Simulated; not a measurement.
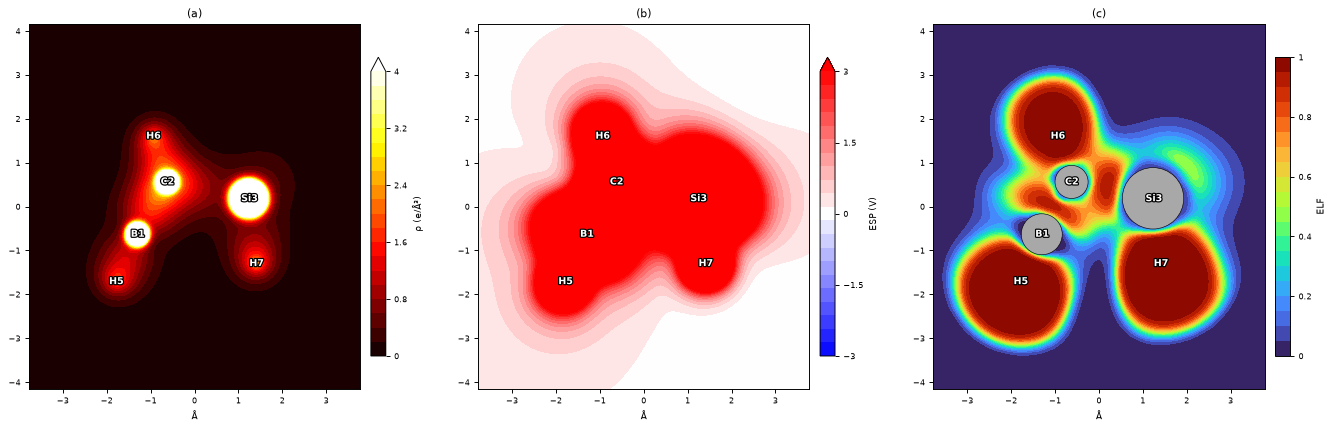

Figure. CH$_{6}$B$_{2}$Si (SMILES B=C[SiH2]B). (a) total electron density; (b) electrostatic potential; (c) ELF on the plane of atoms C2, Si3 and H7. Grey discs cover the atomic cores in the ELF map.

Level of theory: RKS B3LYP-D4/def2-SVP.

```yaml
atoms:
  - { symbol: B, position_ang: [-1.0906, 1.3850, -0.1904] }
  - { symbol: C, position_ang: [0.2590, 1.3902, -0.4559] }
  - { symbol: Si, position_ang: [0.9511, -0.3230, -0.0441] }
  - { symbol: B, position_ang: [1.4637, -0.8563, -1.9036] }
  - { symbol: H, position_ang: [-2.2367, 1.2774, 0.0872] }
  - { symbol: H, position_ang: [0.9412, 2.1400, -0.8578] }
  - { symbol: H, position_ang: [-0.1547, -1.1425, 0.5463] }
  - { symbol: H, position_ang: [2.0466, -0.2340, 0.9711] }
  - { symbol: H, position_ang: [0.7095, -1.4937, -2.5969] }
  - { symbol: H, position_ang: [2.4624, -0.4090, -2.4149] }
```

> Describe what can be read from this map.

- The plane passes through B, C, Si and H nuclei.
- C–B (1.38 Å): ρ at the midpoint is about 1.9 e/Å³; the ELF peaks at about 0.90 between the atoms; localised, covalent bonding.
- C–Si (1.89 Å): ρ is about 0.84 e/Å³ halfway; the ELF peaks at about 0.95 between the atoms: localised, covalent bonding.
- C–H (1.09 Å): ρ is about 1.9 e/Å³ halfway; the ELF climbs to about 1 towards the hydrogen, as it does in any bond to H; a covalent bond by its length.
- B–H (1.18 Å): ρ is about 1.3 e/Å³ halfway; the ELF climbs to about 1 towards the hydrogen: an ordinary covalent bond to hydrogen.
- Si–H (1.50 Å): ρ is about 0.75 e/Å³ halfway; the ELF climbs to about 1 towards the hydrogen.
- The potential has no marked negative region in this plane.

Cost: the B3LYP-D4/def2-SVP relaxation behind this (10 atoms in its input) took 90 s of wall time on one thread of AMD EPYC (Zen 3), with a peak memory of 0.18 GiB. Command: `dft run input.yaml --threads 1 --pin off --max-ram 2048MiB --backend cpu --events-out ev --progress --plain --runs-dir out`. The host was shared, so the time is rough. The program was a development build.
